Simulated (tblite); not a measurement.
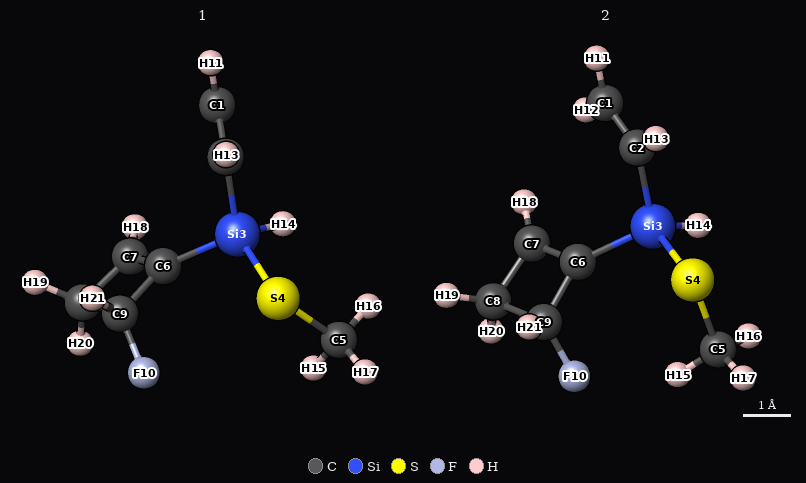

Two geometries of C$_{7}$H$_{11}$FSSi, drawn at one scale. One is the start of a relaxation, the other its converged end. Style: ball-and-stick. Shown at a tilt.

Theory: tblite 0.8.0, GFN2-xTB geometry optimisation, gas phase. 

Which one is relaxed?

Answer. Structure 2 is the relaxed one. Over 189 geometry steps the energy falls by 52.7 kJ/mol. The atom that moves furthest after the best rigid fit is H15 (0.99 Å). Largest moves by element: H 0.99 Å, F 0.92 Å, C 0.58 Å, S 0.49 Å, Si 0.34 Å. Among the contacts that change: C8–C9 1.490 → 1.546 Å, C8–H19 1.132 → 1.089 Å, C6–C9 1.476 → 1.519 Å, C7–C8 1.464 → 1.500 Å. Among the angles between lasting bonds that change: C2–Si3–H14 105.1° → 114.0°, C2–Si3–S4 111.6° → 104.5°, C8–C9–H21 109.6° → 116.2°. Among other motions, torsion angles change about Si3–S4 by about 30°, Si3–C6 by about 30°, C2–Si3 by about 25°.

Time and hardware: the GFN2-xTB geometry optimisation behind this (21 atoms in its input) took 3.1 s (wall time) on one thread of Intel Xeon at 2.7 GHz, with a peak memory of 0.18 GiB. The host was shared with other jobs, which can slow a run.
